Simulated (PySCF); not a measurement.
**C₅H₁₅FSi₃ (SMILES FC/C=C\[SiH2][C@H]([SiH3])C[SiH3]): density, localisation and related maps**

Input file:

```
{"job": {"kind": "nmr", "xc": "PBE0", "basis": "pcSseg-1"}, "charge": 0, "multiplicity": 1}
F      4.864688     0.108673    -0.092548
C      3.569951     0.540075     0.082648
C      2.667233    -0.077058    -0.933455
C      1.395472    -0.381444    -0.718931
Si     0.463134    -0.131753     0.899205
C     -1.380445    -0.511537     0.614536
Si    -1.699070    -2.370187     0.315246
C     -2.019825     0.310185    -0.514682
Si    -2.113748     2.188077    -0.225792
H      3.275567     0.281518     1.103334
H      3.596319     1.632284    -0.028279
H      3.146155    -0.251937    -1.890149
H      0.845458    -0.806795    -1.549009
H      0.992288    -1.045981     1.923063
H      0.644253     1.246268     1.383339
H     -1.892135    -0.252413     1.548061
H     -1.158436    -3.162802     1.419307
H     -1.081543    -2.789530    -0.945734
H     -3.146649    -2.589034     0.219915
H     -1.487306     0.117128    -1.449016
H     -3.040644    -0.050967    -0.677620
H     -0.790809     2.801935    -0.362825
H     -2.646151     2.448864     1.114173
H     -3.015490     2.766195    -1.227235
```

Launched as:

```sh
OMP_NUM_THREADS=1 python probes_run.py task.json out
```

Geometry: GFN2-xTB.

All numbers below come from PySCF, PBE0/pcSseg-1, SCF density, gas phase, non-relativistic.

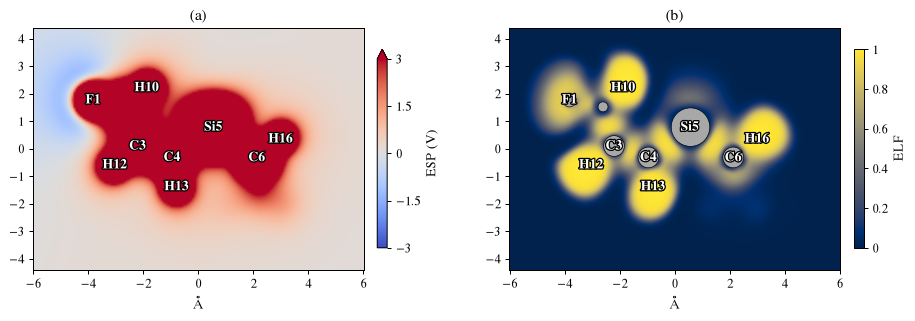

Figure 1. (a) electrostatic potential; (b) electron localisation function on the plane of atoms C4, Si5 and C6. Grey discs cover the atomic cores in the ELF map.

> What do the fields say about this system?

- Atoms in the plane: F, C, Si and H.
- C–C (1.33 Å): the ELF peaks at about 0.90 between the atoms; a multiple bond.
- C–Si (1.88 Å): the ELF peaks at about 0.95 between the atoms; a shared electron pair.
- C–H (1.08 Å): the ELF climbs to about 1 towards the hydrogen, as it does in any bond to H (a covalent bond by its length).
- The ELF also peaks beside F1, away from the bonds: lone-pair regions.
- In this plane, outside the dense part of the molecule, the potential is most negative (−1.2 V) near F1.

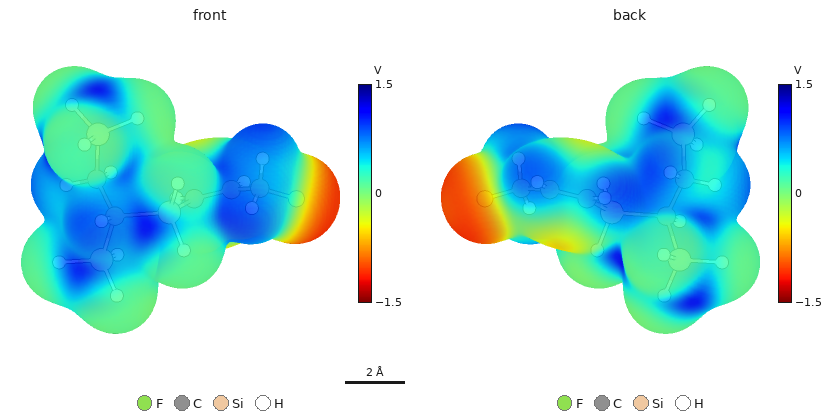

Figure 2. The molecular electrostatic potential painted on the density surface at 0.002 e/bohr³, seen from the front and from behind; the colour scale runs from red (negative) to blue (positive).

> Describe the electrostatic potential map.

The most negative region (about −1.1 V, or −25 kcal/mol for a unit charge) lies over F1, the most positive (about +1.1 V, or +25 kcal/mol for a unit charge) over Si5, Si7 and Si9.

> What dipole moment does the calculation give?

Its dipole moment is 1.85 D.

Time and hardware: the PBE0/pcSseg-1 NMR shielding run behind this (24 atoms in its input) took 2.4 min (wall time) on one thread of Arm Neoverse N1, with a peak memory of 1.2 GiB. The host was shared with other jobs.
